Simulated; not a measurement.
```
CELL_PARAMETERS angstrom
3.93462 0.00000 0.00000
-1.96731 3.40748 0.00000
0.00000 0.00000 24.34654
ATOMIC_POSITIONS crystal
Sn 0.00000 0.00000 0.26136
Se 0.33333 0.66667 0.32571
Te 0.66667 0.33333 0.18483
Sn 0.00000 0.16667 0.53542
Se 0.33333 0.83333 0.47108
Te 0.66667 0.50000 0.61193
```

Computed with DFT PBE+D3(BJ), scalar-relativistic, plane waves, PAW.

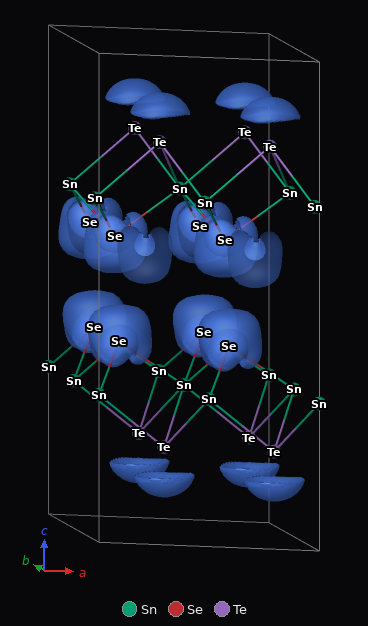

SnTeSe (slab). Isosurface of the ELF at 0.75 (blue), seen slightly off an axis. Core shells and regions of very low density are left out. Sticks mark near contacts.

**Where are the electrons localised?**

The ELF exceeds this value in two lobes on Te, pointing away from the bonds (lone pairs) and two regions wrapped around Se (the valence shell of each), counted in one cell of 6 atoms. Counts are for one cell; the picture repeats the cell along the surface. Profiles from the grid: Sn–Se (2.76 Å): the ELF is about 0.60 at the midpoint. Sn–Te (2.94 Å): the ELF peaks at about 0.70 in the valence shell of Te, 1.3 Å from its nucleus, and is about 0.65 at the midpoint.

Run time: the PBE+D3(BJ) relaxation behind this (6 atoms in its input) took 5 min of wall time on one thread of Intel Xeon Platinum 8488C (Sapphire Rapids), with a peak memory of 0.93 GiB. The host was shared with other jobs. The program was a development build.
